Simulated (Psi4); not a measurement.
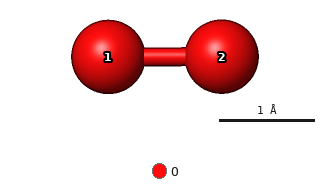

**Figure 1.** The input geometry (ball-and-stick view, seen on its broad side; atoms are numbered from 1 in the order of the input). Bond lengths as drawn: O–O 1.19 Å.

# Single-point calculation, with input and output: O₂ (charge −1) (part 1 of 2)

O₂, charge −1, multiplicity 2, computed with CCSD/aug-cc-pVTZ, UHF (Psi4 1.11).

The geometry is that of the parent species in another charge or spin state. The geometry comes from this level: PBE0-D4/def2-TZVP.

**Input file (o2.py)**
```python
import psi4

psi4.set_memory('1600 MB')
psi4.set_num_threads(1)
psi4.core.set_output_file('psi4.out', False)

mol = psi4.geometry("""
-1 2
O      0.509550    -0.164850     0.262450
O     -0.509550     0.164850    -0.262450
units angstrom
symmetry c1
""")

psi4.set_options({
    'basis': 'aug-cc-pVTZ',
    'reference': 'uhf',
    'puream': True,
    'e_convergence': 1e-09,
    'd_convergence': 1e-08,
    'scf_type': 'pk',
    'num_frozen_docc': 2,
    'maxiter': 100,
})

E = psi4.energy("ccsd")
print(f'total energy {E:.8f} hartree = {E * 27.211386:.5f} eV')
for k, v in sorted(psi4.core.scalar_variables().items()):
    print(f'{k:45s} {v:18.10f}')
```

Run on 1 thread of Intel Xeon @ 2.50GHz (Skylake/Cascade Lake), 12 GiB of memory available, shared host.

Run as:
```bash
python o2.py
```

**What the program printed**
```
=> Loading Basis Set <=

    Name: AUG-CC-PVTZ
    Role: ORBITAL
    Keyword: BASIS

         ---------------------------------------------------------
                                   SCF
                              UHF Reference
                        1 Threads,   1525 MiB Core
         ---------------------------------------------------------

  ==> Geometry <==

    Molecular point group: c1
    Full point group: D_inf_h

    Geometry (in Angstrom), charge = -1, multiplicity = 2:

       Center              X                  Y                   Z               Mass
    ------------   -----------------  -----------------  -----------------  -----------------
         O            0.596403158526    -0.000000000000     0.000000000000    15.994914619570
         O           -0.596403158526     0.000000000000    -0.000000000000    15.994914619570

  Running in c1 symmetry.

  Rotational constants: A = ************  B =      1.48151  C =      1.48151 [cm^-1]
  Rotational constants: A = ************  B =  44414.56448  C =  44414.56448 [MHz]
  Nuclear repulsion =   28.392993060744768

  Charge       = -1
  Multiplicity = 2
  Electrons    = 17
  Nalpha       = 9
  Nbeta        = 8

  ==> Algorithm <==

  SCF Algorithm Type is PK.
  DIIS enabled.
  MOM disabled.
  Fractional occupation disabled.
  Guess Type is SAD.
  Energy threshold   = 1.00e-09
  Density threshold  = 1.00e-08
  Integral threshold = 1.00e-12

  ==> Primary Basis <==

  Basis Set: AUG-CC-PVTZ
    Blend: AUG-CC-PVTZ
    Number of shells: 28
    Number of basis functions: 92
    Number of Cartesian functions: 110
    Spherical Harmonics?: true
    Max angular momentum: 3

  ==> Integral Setup <==

  Using in-core PK algorithm.
   Calculation information:
      Number of atoms:                   2
      Number of AO shells:              28
      Number of primitives:             60
      Number of atomic orbitals:       110
      Number of basis functions:        92

      Integral cutoff                 1.00e-12
      Number of threads:                 1

  Performing in-core PK
  Using 18305562 doubles for integral storage.
  We computed 82621 shell quartets total.
  Whereas there are 82621 unique shell quartets.

  ==> DiskJK: Disk-Based J/K Matrices <==

    J tasked:                  Yes
    K tasked:                  Yes
    wK tasked:                  No
    Memory [MiB]:             1144
    Schwarz Cutoff:          1E-12

  Minimum eigenvalue in the overlap matrix is 2.2981838439E-04.
  Reciprocal condition number of the overlap matrix is 4.7959115133E-05.
    Using symmetric orthogonalization.

  ==> Pre-Iterations <==

  SCF Guess: Superposition of Atomic Densities via on-the-fly atomic UHF (no occupation information).

   -------------------------
    Irrep   Nso     Nmo
   -------------------------
     A         92      92
   -------------------------
    Total      92      92
   -------------------------

  ==> Iterations <==

                        Total Energy        Delta E     RMS |[F,P]|

   @UHF iter SAD:  -148.93270974368431   -1.48933e+02   0.00000e+00
   @UHF iter   1:  -149.57193791271067   -6.39228e-01   3.95883e-03 DIIS/ADIIS
   @UHF iter   2:  -149.62471505033835   -5.27771e-02   2.01552e-03 DIIS/ADIIS
   @UHF iter   3:  -149.63504843886986   -1.03334e-02   4.00728e-04 DIIS/ADIIS
   @UHF iter   4:  -149.63604498041360   -9.96542e-04   1.52586e-04 DIIS/ADIIS
   @UHF iter   5:  -149.63627661002474   -2.31630e-04   5.75197e-05 DIIS
   @UHF iter   6:  -149.63633272071212   -5.61107e-05   1.95050e-05 DIIS
   @UHF iter   7:  -149.63634022920246   -7.50849e-06   6.00708e-06 DIIS
   @UHF iter   8:  -149.63634099000083   -7.60798e-07   1.76775e-06 DIIS
   @UHF iter   9:  -149.63634105018946   -6.01886e-08   2.53996e-07 DIIS
   @UHF iter  10:  -149.63634105066188   -4.72426e-10   6.57109e-08 DIIS
   @UHF iter  11:  -149.63634105070088   -3.89946e-11   1.64668e-08 DIIS
   @UHF iter  12:  -149.63634105070366   -2.78533e-12   1.99079e-09 DIIS
  Energy and wave function converged.

  ==> Post-Iterations <==

   @Spin Contamination Metric:   2.862139122E-02
   @S^2 Expected:                7.500000000E-01
   @S^2 Observed:                7.786213912E-01
   @S   Expected:                5.000000000E-01
   @S   Observed:                5.000000000E-01

    Orbital Energies [Eh]
    ---------------------

    Alpha Occupied:

       1A    -20.300798     2A    -20.300108     3A     -1.292386
       4A     -0.762365     5A     -0.433294     6A     -0.379992
       7A     -0.359750     8A     -0.128214     9A     -0.068196

    Alpha Virtual:

      10A      0.262239    11A      0.343822    12A      0.354205
      13A      0.360250    14A      0.384221    15A      0.390281
      16A      0.423345    17A      0.539437    18A      0.855117
      19A      0.864032    20A      0.864341    21A      0.942848
      22A      1.031004    23A      1.043514    24A      1.071001
      25A      1.071404    26A      1.073402    27A      1.088681
      28A      1.137685    29A      1.202275    30A      1.227294
      31A      1.270025    32A      1.314717    33A      1.430958
      34A      1.449289    35A      1.908937    36A      2.207099
      37A      2.207107    38A      2.208568    39A      2.208739
      40A      2.260897    41A      2.288630    42A      2.514466
      43A      2.515102    44A      2.534924    45A      2.550712
      46A      2.560828    47A      2.593817    48A      2.593869
      49A      2.645356    50A      2.665995    51A      2.677251
      52A      2.980357    53A      3.025968    54A      3.045065
      55A      3.189179    56A      3.190876    57A      3.283831
      58A      3.428303    59A      3.462884    60A      3.872122
      61A      4.463922    62A      4.506693    63A      4.851973
      64A      5.342993    65A      5.382617    66A      6.309071
      67A      6.336879    68A      6.390998    69A      6.447830
      70A      6.452082    71A      6.626332    72A      6.692060
      73A      6.692080    74A      6.894583    75A      6.894586
      76A      7.132921    77A      7.276542    78A      7.276735
      79A      7.347048    80A      7.347740    81A      7.439747
      82A      7.440973    83A      7.579499    84A      7.617142
      85A      7.832582    86A      7.869148    87A      8.196362
      88A      8.228808    89A      8.402284    90A      8.711081
      91A     13.120753    92A     15.096335

    Beta Occupied:

       1A    -20.274175     2A    -20.273238     3A     -1.225073
       4A     -0.654749     5A     -0.351285     6A     -0.327038
       7A     -0.203272     8A     -0.030364

    Beta Virtual:

       9A      0.262696    10A      0.345494    11A      0.354498
      12A      0.360544    13A      0.364245    14A      0.392846
      15A      0.421053    16A      0.515222    17A      0.544366
      18A      0.862632    19A      0.863048    20A      0.880083
      21A      0.940466    22A      1.040828    23A      1.045236
      24A      1.078749    25A      1.078842    26A      1.092785
      27A      1.119552    28A      1.150643    29A      1.235077
      30A      1.266557    31A      1.284095    32A      1.330970
      33A      1.454378    34A      1.476247    35A      1.910406
      36A      2.210164    37A      2.210170    38A      2.223748
      39A      2.224080    40A      2.292754    41A      2.309993
      42A      2.554601    43A      2.554810    44A      2.559819
      45A      2.572776    46A      2.573419    47A      2.603116
      48A      2.603117    49A      2.666628    50A      2.669139
      51A      2.691924    52A      2.992792    53A      3.041269
      54A      3.045534    55A      3.206677    56A      3.207035
      57A      3.295108    58A      3.473249    59A      3.487508
      60A      3.902529    61A      4.524161    62A      4.556992
      63A      4.869353    64A      5.397032    65A      5.415946
      66A      6.332026    67A      6.342267    68A      6.407508
      69A      6.465670    70A      6.466272    71A      6.646903
      72A      6.723193    73A      6.723193    74A      6.927106
      75A      6.927106    76A      7.153829    77A      7.337805
      78A      7.337892    79A      7.372179    80A      7.372255
      81A      7.496886    82A      7.497020    83A      7.628617
      84A      7.632867    85A      7.879880    86A      7.882927
      87A      8.225328    88A      8.235375    89A      8.417282
      90A      8.724914    91A     13.143892    92A     15.118845

    Final Occupation by Irrep:
              A
    DOCC [     8 ]
    SOCC [     1 ]
    NA   [     9 ]
    NB   [     8 ]

  @UHF Final Energy:  -149.63634105070366

   => Energetics <=

    Nuclear Repulsion Energy =             28.3929930607447680
    One-Electron Energy =                -268.6943723982437859
    Two-Electron Energy =                  90.6650382867953510
    Total Energy =                       -149.6363410507036633

  UHF NO Occupations:
  HONO-2 :    7  A 1.9986782
  HONO-1 :    8  A 1.9892323
  HONO-0 :    9  A 1.0000000
  LUNO+0 :   10  A 0.0107677
  LUNO+1 :   11  A 0.0013218
  LUNO+2 :   12  A 0.0011550
  LUNO+3 :   13  A 0.0007702

Computation Completed

Properties will be evaluated at   0.000000,   0.000000,   0.000000 [a0]

Properties computed using the SCF density matrix

 Multipole Moments:

 ------------------------------------------------------------------------------------
     Multipole            Electronic (a.u.)      Nuclear  (a.u.)        Total (a.u.)
 ------------------------------------------------------------------------------------

 L = 1.  Multiply by 2.5417464519 to convert [e a0] to [Debye]
 Dipole X            :         -0.0000000            0.0000000           -0.0000000
 Dipole Y            :          0.0000000            0.0000000            0.0000000
 Dipole Z            :         -0.0000000            0.0000000           -0.0000000
 Magnitude           :                                                    0.0000000

 ------------------------------------------------------------------------------------

	total time  =          4 seconds =       0.07 minutes
 MINTS: Wrapper to libmints.

   Calculation information:
      Number of threads:                 1
      Number of atoms:                   2
      Number of AO shells:              28
      Number of SO shells:              28
      Number of primitives:             60
      Number of atomic orbitals:       110
      Number of basis functions:        92

      Number of irreps:                  1
      Integral cutoff                 1.00e-12
      Number of functions per irrep: [  92 ]

 OEINTS: Overlap, kinetic, potential, dipole, and quadrupole integrals
         stored in file 35.

      Computing two-electron integrals...done
      Computed 2159785 non-zero two-electron integrals.
        Stored in file 33.
```

Time and hardware: the Psi4 run behind this (2 atoms in its input) took 86 s of wall time on one thread of Intel Xeon Platinum 8259CL (Skylake/Cascade Lake). The machine was shared with other jobs, which can slow a run.
